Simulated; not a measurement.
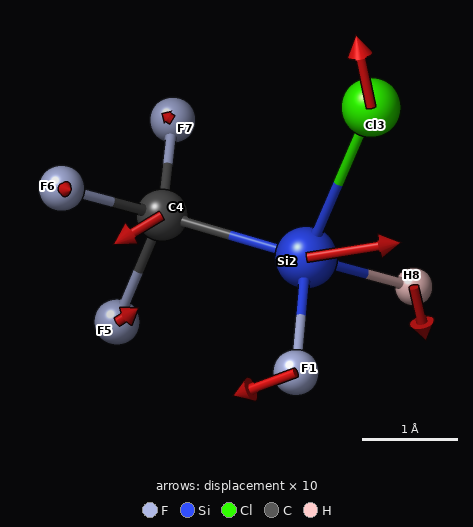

This is a relaxation of CHClF4Si (coarse preliminary run). The starting structure is drawn; red arrows show the displacements, 10 times their true length. The two geometries are superimposed by the best rigid fit.

Style: ball-and-stick. Shown at a tilt.

The start comes from a force field.

The calculation used RKS PBE-D4/def2-SVP. Set-up: force threshold 0.03 eV/Å; at most 200 steps.

### What did the optimiser do to the structure, and how much energy did it gain?

Si2 moves most after the best rigid fit: 0.10 Å. Largest moves by element: Si 0.10 Å, Cl 0.08 Å, F 0.08 Å, H 0.07 Å, C 0.06 Å. Near-neighbour distances that change, for instance: Si2–C4 1.814 → 1.936 Å, C4–F5 1.421 → 1.359 Å, C4–F6 1.389 → 1.351 Å, C4–F7 1.319 → 1.358 Å. Bond angles that change, for instance: F1–Si2–C4 116.6° → 107.1°, Cl3–Si2–H8 103.9° → 111.5°, F5–C4–F6 102.8° → 107.9°. Over 4 geometry steps the energy falls by 0.375 eV. Largest force component: 3.6 eV/Å at the start, 0.016 eV/Å at the end.

Timing: the run behind this (8 atoms in its input) took 7 s of wall time on 4 threads (processor not recorded). The program was a development build.
